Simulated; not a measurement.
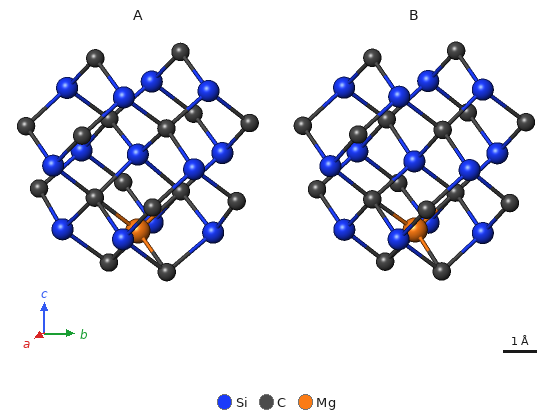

Two geometries of a defect cell of composition Si₃₂C₃₂Mg (cell charge +3), drawn at one scale. One is the start of a relaxation, the other its converged end. The picture is a ball-and-stick view of the atoms within 4.2 Å of the atom that moves most (axes of the cell of the calculation (origin shifted)), seen slightly off an axis.

Theory: DFT, PBEsol, PAW, plane waves. Settings: plane-wave cutoff 420 eV; k-point mesh 1 × 1 × 1; mesh shifted by (0.25, 0.25, 0.25); collinear spin; atoms relaxed in a fixed cell; force threshold 0.03 eV/Å; at most 80 steps.

Question: Which one is relaxed?

Answer: Structure A is the relaxed one. The energy falls by 4.209 eV per cell of the calculation in 3 geometry steps. The largest force component goes from 7.7 to 0.025 eV/Å. The atom that moves furthest is a Si atom (0.21 Å roughly along +c). By element the largest moves are Si 0.21 Å, C 0.10 Å, Mg 0.05 Å. The cell stays as it was. Among the contacts that change: Si–Si 3.022 → 3.330 Å, Mg–Si 2.108 → 2.350 Å, Mg–Si 2.158 → 2.349 Å, C–Si 1.830 → 2.008 Å. Among the angles between lasting bonds that change: C–Si–C 106.6° → 117.6°, Si–C–Si 106.6° → 112.6°, C–Si–C 110.4° → 104.5°. Cost: 41 s on 7 threads of Arm Neoverse-V2, peak memory 1.8 GiB.

Limits of the set-up: the cell is charged, on a uniform background, and energies carry no finite-size correction.
